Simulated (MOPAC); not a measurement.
CH₄AlCl₂N: saddle-point search

CH₄AlCl₂N, computed with PM7, closed shell, dispersion built in (MOPAC 23.2.5).

The geometry was optimised with PM7.

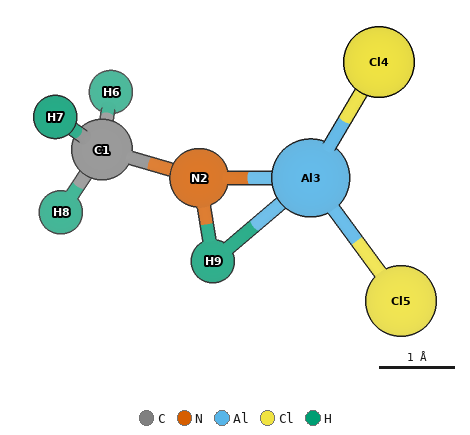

The starting structure (ball-and-stick view, seen at a tilt; atoms are numbered from 1 in the order of the input). Sticks mark near contacts. Bond lengths as drawn: Al–Cl 2.04 to 2.05 Å, Al–H 1.93 Å, Al–N 1.65 Å, C–H 1.10 to 1.11 Å, C–N 1.46 Å and H–N 1.15 Å.

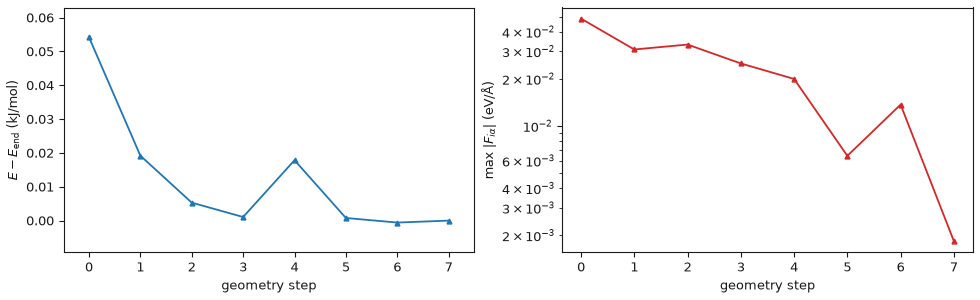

Progress of the saddle-point search, step by step (steps are counted from 0).

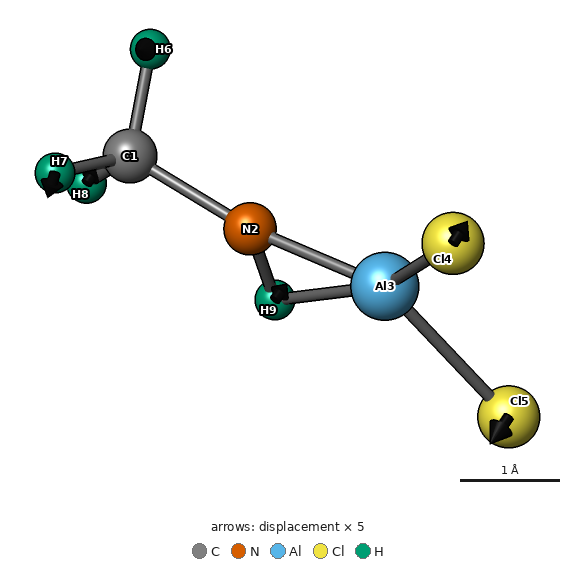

The starting structure with the displacements as black arrows, magnified 5 times (ball-and-stick view, seen at a tilt). The two geometries are laid on each other by the best rigid fit. The energy falls by 0.05 kJ/mol in 7 geometry steps. Largest force component: 0.049 eV/Å at the start, 0.0018 eV/Å at the end. The largest move after the best rigid fit is that of Cl5, 0.075 Å. Largest moves by element: Cl 0.075 Å, H 0.058 Å, N 0.010 Å, C 0.006 Å, Al 0.004 Å. (Atoms are counted from 1 in the order of the input.)

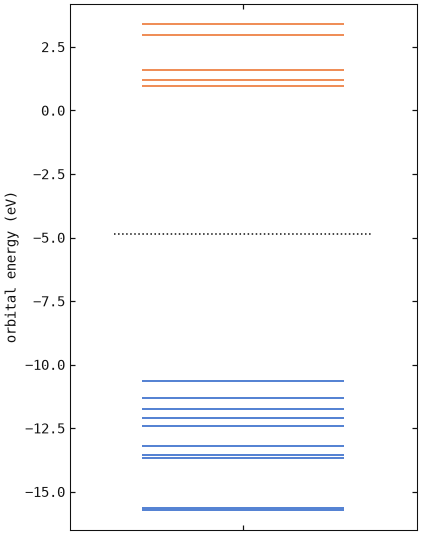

Orbital energies near the frontier; the dotted line parts filled from empty levels, and levels within 0.02 eV of each other stand side by side. Highest filled −10.63 eV, lowest empty 0.94 eV, 11.57 eV apart.

The input and output of the run follow.

**Input (mol.mop)**
```
pm7 cycles=150 gnorm=0.1 charge=0 ts aux(precision=6) t=10m threads=1
CH4AlCl2N, PM7

C      0.000000 +1     0.000000 +1     0.000000 +1
N      1.464460 +1     0.000000 +1     0.000000 +1
Al     3.060060 +1     0.433630 +1     0.000000 +1
Cl     3.820910 +1     2.312400 +1     0.209670 +1
Cl     4.587970 +1    -0.921290 +1    -0.205180 +1
H     -0.383220 +1     0.561050 +1    -0.874610 +1
H     -0.380210 +1     0.509000 +1     0.907190 +1
H     -0.437430 +1    -1.009670 +1    -0.028510 +1
H      1.857900 +1    -1.077430 +1    -0.044400 +1
```

Command:
```bash
mopac mol.mop
```

**What the program printed**
```
MOPAC v23.2.5
PM7 CALCULATION RESULTS

 *  PM7        - The PM7 Hamiltonian to be used
 *
 *
 *
 *                 CHARGE ON SYSTEM = 0
 *
 *
 *
 *  TS         - USE EF ROUTINE FOR TS SEARCH
 *  THREADS=1  - MULTI-THREADING NOT USED
 *  CYCLES=    - DO A MAXIMUM OF 150 STEPS
 *  GNORM      - EXIT WHEN GRADIENT NORM DROPS BELOW 0.100
 *  AUX        - OUTPUT AUXILIARY INFORMATION
pm7 cycles=150 gnorm=0.1 charge=0 ts aux(precision=6) t=10m threads=1
 CH4AlCl2N, PM7

   ATOM   CHEMICAL          X               Y               Z
  NUMBER   SYMBOL      (ANGSTROMS)     (ANGSTROMS)     (ANGSTROMS)

     1       C          0.00000000  *   0.00000000  *   0.00000000  *
     2       N          1.46446000  *   0.00000000  *   0.00000000  *
     3      Al          3.06006000  *   0.43363000  *   0.00000000  *
     4      Cl          3.82091000  *   2.31240000  *   0.20967000  *
     5      Cl          4.58797000  *  -0.92129000  *  -0.20518000  *
     6       H         -0.38322000  *   0.56105000  *  -0.87461000  *
     7       H         -0.38021000  *   0.50900000  *   0.90719000  *
     8       H         -0.43743000  *  -1.00967000  *  -0.02851000  *
     9       H          1.85790000  *  -1.07743000  *  -0.04440000  *

          CARTESIAN COORDINATES

    NO.       ATOM           X           Y           Z

     1         C          0.0000      0.0000      0.0000
     2         N          1.4645      0.0000      0.0000
     3        Al          3.0601      0.4336      0.0000
     4        Cl          3.8209      2.3124      0.2097
     5        Cl          4.5880     -0.9213     -0.2052
     6         H         -0.3832      0.5611     -0.8746
     7         H         -0.3802      0.5090      0.9072
     8         H         -0.4374     -1.0097     -0.0285
     9         H          1.8579     -1.0774     -0.0444

           Empirical Formula: C H4 N Al Cl2  =     9 atoms

      MOLECULAR POINT GROUP   :   C1

      RHF CALCULATION, NO. OF DOUBLY OCCUPIED LEVELS = 15

          Transition state refinement using EF

          HESSIAN CALCULATED NUMERICALLY

 CYCLE:     1 TIME:   0.234 TIME LEFT: 10.00M  GRAD.:     1.591 HEAT: -117.9836
 CYCLE:     2 TIME:   0.008 TIME LEFT: 10.00M  GRAD.:     1.523 HEAT: -117.9920
 CYCLE:     3 TIME:   0.016 TIME LEFT: 10.00M  GRAD.:     1.557 HEAT: -117.9953
 CYCLE:     4 TIME:   0.016 TIME LEFT: 10.00M  GRAD.:     0.821 HEAT: -117.9963
 CYCLE:     5 TIME:   0.008 TIME LEFT: 10.00M  GRAD.:     0.650 HEAT: -117.9923
 CYCLE:     6 TIME:   0.016 TIME LEFT: 10.00M  GRAD.:     0.331 HEAT: -117.9964
 CYCLE:     7 TIME:   0.008 TIME LEFT:  9.99M  GRAD.:     0.652 HEAT: -117.9967
 CYCLE:     8 TIME:   0.008 TIME LEFT:  9.99M  GRAD.:     0.084 HEAT: -117.9966

     GRADIENT =  0.08404 IS LESS THAN CUTOFF =  0.10000

 -------------------------------------------------------------------------------
 pm7 cycles=150 gnorm=0.1 charge=0 ts aux(precision=6) t=10m threads=1
 CH4AlCl2N, PM7

     GEOMETRY OPTIMISED USING EIGENVECTOR FOLLOWING (TS).
     SCF FIELD WAS ACHIEVED

                              PM7 CALCULATION

          FINAL HEAT OF FORMATION =       -117.99658 KCAL/MOL =    -493.69770 KJ/MOL

          COSMO AREA              =        144.80 SQUARE ANGSTROMS
          COSMO VOLUME            =        134.31 CUBIC ANGSTROMS

          GRADIENT NORM           =          0.08404          =       0.02801 PER ATOM
          IONIZATION POTENTIAL    =         10.628095 EV
          HOMO LUMO ENERGIES (EV) =        -10.628  0.942
          NO. OF FILLED LEVELS    =         15
          MOLECULAR WEIGHT        =        127.9368         POINT GROUP:  Cs

          MOLECULAR DIMENSIONS (Angstroms)

            Atom       Atom       Distance
            H     8   Cl     4     5.40572
           Cl     5    H     7     4.31954
            H     6    H     7     1.74358

          SCF CALCULATIONS        =         36

          WALL-CLOCK TIME         =      0.312 SECONDS
          COMPUTATION TIME        =      0.317 SECONDS

   ATOM   CHEMICAL          X               Y               Z
  NUMBER   SYMBOL      (ANGSTROMS)     (ANGSTROMS)     (ANGSTROMS)

     1       C          0.00041331  *   0.00085522  *   0.01113894  *
     2       N          1.46453368  *   0.00007565  *  -0.01489989  *
     3      Al          3.06037672  *   0.43289186  *   0.00000745  *
     4      Cl          3.81889565  *   2.31423406  *   0.19441893  *
     5      Cl          4.58961249  *  -0.92387937  *  -0.18234532  *
     6       H         -0.39572968  *   0.62704648  *  -0.81169272  *
     7       H         -0.36496909  *   0.43670450  *   0.96118569  *
     8       H         -0.43958426  *  -1.00339585  *  -0.08930944  *
     9       H          1.85618834  *  -1.07234064  *  -0.12843726  *

                             CARTESIAN COORDINATES

   1    C        0.000413311     0.000855222     0.011138937
   2    N        1.464533683     0.000075649    -0.014899891
   3   Al        3.060376719     0.432891855     0.000007451
   4   Cl        3.818895646     2.314234060     0.194418931
   5   Cl        4.589612490    -0.923879371    -0.182345323
   6    H       -0.395729679     0.627046478    -0.811692715
   7    H       -0.364969095     0.436704499     0.961185693
   8    H       -0.439584255    -1.003395854    -0.089309442
   9    H        1.856188344    -1.072340641    -0.128437261

           Empirical Formula: C H4 N Al Cl2  =     9 atoms

      MOLECULAR POINT GROUP   :   Cs

                  EIGENVALUES
 -36.78718 -26.20614 -25.18590 -24.52833 -18.15008 -15.72273 -15.64764 -13.69302
 -13.54904 -13.18507 -12.40879 -12.11900 -11.73391 -11.33062 -10.62809   0.94194
   1.18761   1.60815   2.97444   3.38710   4.20626   4.92376   5.00690   5.74358
  17.71487  18.61025  19.00943  21.39101  21.89281  70.34326  70.46272  70.83635
  71.11020  71.11879  71.18738  71.32712  71.87335  72.10346  72.24310

              NET ATOMIC CHARGES AND DIPOLE CONTRIBUTIONS

  ATOM NO.   TYPE          CHARGE      No. of ELECS.   s-Pop       p-Pop       d-Pop
    1          C          -0.234128        4.2341     1.05656     3.17757
    2          N          -0.419618        5.4196     1.53237     3.88725
    3         Al           0.328704        2.6713     0.19462     1.54009     0.93659
    4         Cl          -0.176414        7.1764     1.95656     5.21785     0.00201
    5         Cl          -0.235315        7.2353     1.95829     5.27451     0.00251
    6          H           0.151374        0.8486     0.84863
    7          H           0.151136        0.8489     0.84886
    8          H           0.131881        0.8681     0.86812
    9          H           0.302381        0.6976     0.69762
 DIPOLE           X         Y         Z       TOTAL
 POINT-CHG.    -4.679    -1.655    -0.077     4.964
 HYBRID         0.105    -0.647    -0.070     0.660
 SUM           -4.574    -2.302    -0.146     5.123

          ATOMIC ORBITAL ELECTRON POPULATIONS

     Atom    s        px        py        pz      x^2-y^2     xz        z^2       yz        xy
    1  C   1.05656   0.84759   1.15582   1.17416
    2  N   1.53237   1.14208   1.14401   1.60116
    3 Al   0.19462   0.54743   0.54688   0.44577   0.26404   0.18192   0.12124   0.10217   0.26722
    4 Cl   1.95656   1.81094   1.58296   1.82395   0.00038   0.00029   0.00046   0.00039   0.00048
    5 Cl   1.95829   1.70801   1.73194   1.83456   0.00113   0.00032   0.00055   0.00040   0.00012
    6  H   0.84863
    7  H   0.84886
    8  H   0.86812
    9  H   0.69762

 *                    *
 * JOB ENDED NORMALLY *
 *                    *

 TOTAL JOB TIME:             0.32 SECONDS

 == MOPAC DONE ==
```

**Trajectory as extended XYZ (Å, eV, eV/Å), 8 frames, from step=0 to step=7**
```
9
Properties=species:S:1:pos:R:3:forces:R:3 step=0 energy=-5.11625
C     0.0000    0.0000    0.0000    0.0071   0.0227   0.0251
N     1.4645    0.0000    0.0000   -0.0028  -0.0119  -0.0486
Al    3.0601    0.4336    0.0000    0.0005   0.0018   0.0279
Cl    3.8209    2.3124    0.2097   -0.0001   0.0008  -0.0049
Cl    4.5880   -0.9213   -0.2052    0.0010  -0.0015   0.0000
H    -0.3832    0.5611   -0.8746    0.0042  -0.0099   0.0002
H    -0.3802    0.5090    0.9072   -0.0053  -0.0047   0.0022
H    -0.4374   -1.0097   -0.0285   -0.0048  -0.0032  -0.0003
H     1.8579   -1.0774   -0.0434    0.0002   0.0060  -0.0016
9
Properties=species:S:1:pos:R:3:forces:R:3 step=1 energy=-5.11662
C     0.0005    0.0015    0.0062   -0.0176   0.0040   0.0009
N     1.4648   -0.0001   -0.0098   -0.0148  -0.0086   0.0001
Al    3.0605    0.4327    0.0001   -0.0014   0.0002   0.0006
Cl    3.8186    2.3132    0.2005    0.0048   0.0098  -0.0003
Cl    4.5893   -0.9227   -0.1924    0.0070  -0.0067   0.0009
H    -0.3899    0.6047   -0.8380    0.0106  -0.0192   0.0276
H    -0.3717    0.4650    0.9420    0.0108  -0.0169  -0.0309
H    -0.4384   -1.0066   -0.0692    0.0053   0.0280   0.0028
H     1.8575   -1.0764   -0.0822   -0.0046   0.0094  -0.0017
9
Properties=species:S:1:pos:R:3:forces:R:3 step=2 energy=-5.11676
C     0.0004    0.0009    0.0082   -0.0229   0.0022  -0.0005
N     1.4646   -0.0001   -0.0114   -0.0068   0.0005   0.0002
Al    3.0604    0.4331   -0.0004    0.0001  -0.0005  -0.0006
Cl    3.8192    2.3142    0.1950   -0.0001  -0.0005  -0.0014
Cl    4.5893   -0.9236   -0.1863   -0.0003   0.0004   0.0013
H    -0.3911    0.6303   -0.8164    0.0108  -0.0202   0.0295
H    -0.3704    0.4349    0.9586    0.0100  -0.0164  -0.0320
H    -0.4392   -1.0043   -0.0986    0.0092   0.0332   0.0025
H     1.8569   -1.0753   -0.0927   -0.0002   0.0012   0.0011
9
Properties=species:S:1:pos:R:3:forces:R:3 step=3 energy=-5.11681
C     0.0003    0.0011    0.0107    0.0087   0.0014  -0.0006
N     1.4645   -0.0002   -0.0144    0.0081  -0.0133  -0.0010
Al    3.0604    0.4328   -0.0004   -0.0052  -0.0075  -0.0005
Cl    3.8188    2.3144    0.1941   -0.0012  -0.0037  -0.0012
Cl    4.5899   -0.9239   -0.1826   -0.0032   0.0026   0.0007
H    -0.3949    0.6306   -0.8099    0.0002   0.0035  -0.0036
H    -0.3660    0.4333    0.9619   -0.0001   0.0019   0.0051
H    -0.4398   -1.0022   -0.0943   -0.0043  -0.0100  -0.0017
H     1.8563   -1.0744   -0.1211   -0.0030   0.0251   0.0029
9
Properties=species:S:1:pos:R:3:forces:R:3 step=4 energy=-5.11663
C     0.0001    0.0008    0.0050   -0.0002   0.0011  -0.0008
N     1.4645   -0.0004   -0.0085    0.0062  -0.0096  -0.0011
Al    3.0602    0.4334    0.0012   -0.0046  -0.0066  -0.0006
Cl    3.8202    2.3136    0.2031   -0.0025  -0.0056  -0.0012
Cl    4.5887   -0.9226   -0.1957   -0.0036   0.0037   0.0034
H    -0.3895    0.5894   -0.8485    0.0029  -0.0034   0.0062
H    -0.3735    0.4784    0.9319    0.0037  -0.0023  -0.0048
H    -0.4386   -1.0075   -0.0543    0.0000   0.0026   0.0014
H     1.8572   -1.0770   -0.0783   -0.0018   0.0200  -0.0025
9
Properties=species:S:1:pos:R:3:forces:R:3 step=5 energy=-5.11681
C     0.0004    0.0010    0.0107    0.0050  -0.0010   0.0002
N     1.4645    0.0000   -0.0149    0.0020  -0.0019   0.0012
Al    3.0604    0.4328    0.0000   -0.0007  -0.0008   0.0005
Cl    3.8188    2.3139    0.1968    0.0000  -0.0003  -0.0005
Cl    4.5897   -0.9236   -0.1844   -0.0003  -0.0001   0.0003
H    -0.3959    0.6157   -0.8204   -0.0025   0.0042  -0.0065
H    -0.3648    0.4497    0.9546   -0.0021   0.0035   0.0062
H    -0.4396   -1.0043   -0.0756   -0.0012  -0.0062   0.0000
H     1.8562   -1.0727   -0.1271   -0.0003   0.0025  -0.0015
9
Properties=species:S:1:pos:R:3:forces:R:3 step=6 energy=-5.11682
C     0.0004    0.0008    0.0117   -0.0096   0.0021   0.0001
N     1.4645    0.0002   -0.0152   -0.0029  -0.0005  -0.0005
Al    3.0604    0.4329   -0.0001    0.0000   0.0000  -0.0003
Cl    3.8188    2.3144    0.1926    0.0005   0.0006  -0.0003
Cl    4.5896   -0.9241   -0.1805    0.0005  -0.0005   0.0001
H    -0.3959    0.6360   -0.8051    0.0050  -0.0093   0.0125
H    -0.3648    0.4271    0.9668    0.0043  -0.0067  -0.0137
H    -0.4395   -1.0029   -0.0993    0.0026   0.0128   0.0008
H     1.8562   -1.0722   -0.1307   -0.0004   0.0014   0.0014
9
Properties=species:S:1:pos:R:3:forces:R:3 step=7 energy=-5.11682
C     0.0004    0.0009    0.0111    0.0011   0.0000  -0.0002
N     1.4645    0.0001   -0.0149    0.0003   0.0000   0.0000
Al    3.0604    0.4329    0.0000    0.0000   0.0001   0.0000
Cl    3.8189    2.3142    0.1944    0.0001   0.0000  -0.0003
Cl    4.5896   -0.9239   -0.1823    0.0000  -0.0002   0.0003
H    -0.3957    0.6270   -0.8117   -0.0006   0.0013  -0.0015
H    -0.3650    0.4367    0.9612   -0.0005   0.0007   0.0018
H    -0.4396   -1.0034   -0.0893   -0.0005  -0.0017  -0.0002
H     1.8562   -1.0723   -0.1284    0.0000  -0.0002   0.0000
```

**Key numbers**

| quantity | value |
| --- | --- |
| outcome | converged |
| heat of formation | −118.00 kcal/mol |
| basis functions | 39 |
| largest force | 0.002 eV/Å |
| HOMO | −10.63 eV |
| LUMO | 0.94 eV |
| dipole moment | 5.12 D |
| hardware | 1 thread of Arm Neoverse V1, 24 GiB of memory available, shared host |
| peak memory | 0.12 GiB |

**Notes**

MOPAC's energies along a path are heats of formation.
